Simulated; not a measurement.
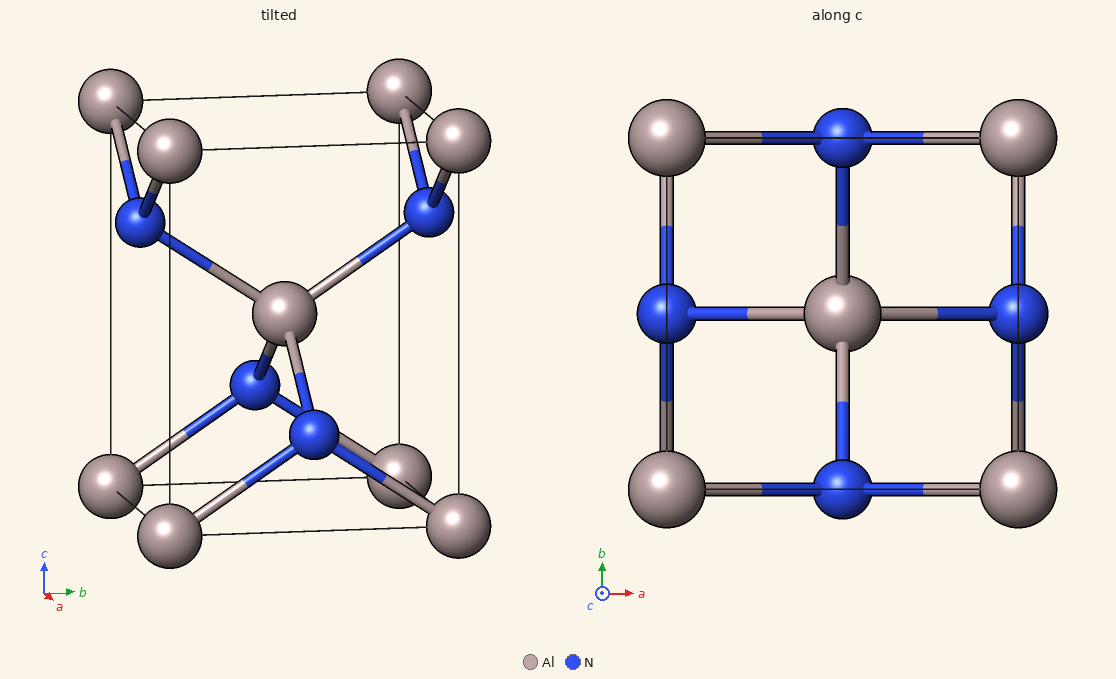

Crystal structure, ball-and-stick style, seen slightly off an axis and along the c axis. The frame is the conventional unit cell; atoms at its boundary are shown with their periodic copies.

AlN, space group I-4m2 (No. 119), a = 3.18 Å, b = 3.18 Å, c = 4.22 Å, α = 90.00°, β = 90.00°, γ = 90.00°.

Calculation details: DFT, r2SCAN, plane waves, PAW; wavefunction cutoff 500 eV, k-points about 0.31 Å⁻¹ apart, no spin polarisation.

> Predict the gap.

An insulator at this level, with a gap of 3.60 eV, indirect; the smallest direct gap is 4.43 eV.

> What is the clamped-ion dielectric constant?

ε∞ averages 4.3.

The cell started as a structure type filled with these elements by a generator (whether the compound takes this form wasn't checked). The cell was then strained or its atoms displaced on purpose. It was run through an electronic-structure code as a DFT input.

The run behind this (2 atoms in its input) took 30 s of wall time on 2 threads of AMD EPYC 7R13 (Zen 3), with a peak memory of 0.89 GiB. The host was shared with other jobs. The program was a development build.
